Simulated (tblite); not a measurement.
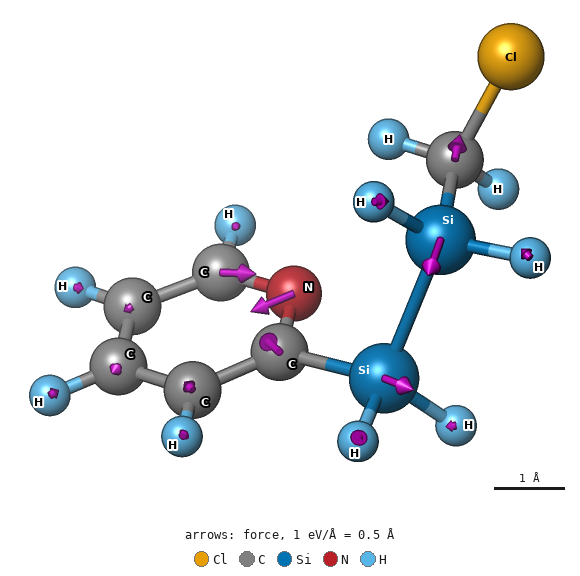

Starting geometry of C6H10ClNSi2 with the computed forces as purple arrows. A ball-and-stick model, seen from a free direction.

Theory: tblite 0.8.0, GFN2-xTB geometry optimisation, gas phase. 

What follows when this structure is relaxed?

Answer. It isn't relaxed: the largest force vector, on a Si atom, is 1.81 eV/Å. The final displacements have little in common with the starting forces (cosine between the two patterns 0.08). The atom that moves furthest after the best rigid fit is an H atom (1.95 Å). Largest moves by element: H 1.95 Å, N 1.27 Å, C 1.17 Å, Cl 0.91 Å, Si 0.64 Å. Some distances before and after: C–Si 1.852 → 1.915 Å, C–Si 1.854 → 1.896 Å, H–Si 1.510 → 1.471 Å, C–N 1.361 → 1.332 Å. Among the angles between lasting bonds that change: Si–Si–H 110.4° → 117.0°, C–Si–H 111.9° → 105.7°, Si–Si–H 109.6° → 115.2°. Among other motions, torsion angles change about C–Si by about 70°. Over 220 geometry steps the energy falls by 0.225 eV.

Run time: the GFN2-xTB geometry optimisation behind this (20 atoms in its input) took 4.1 s (wall time) on one thread of Arm Neoverse N1, with a peak memory of 0.18 GiB. The host was shared with other jobs, which can slow a run.
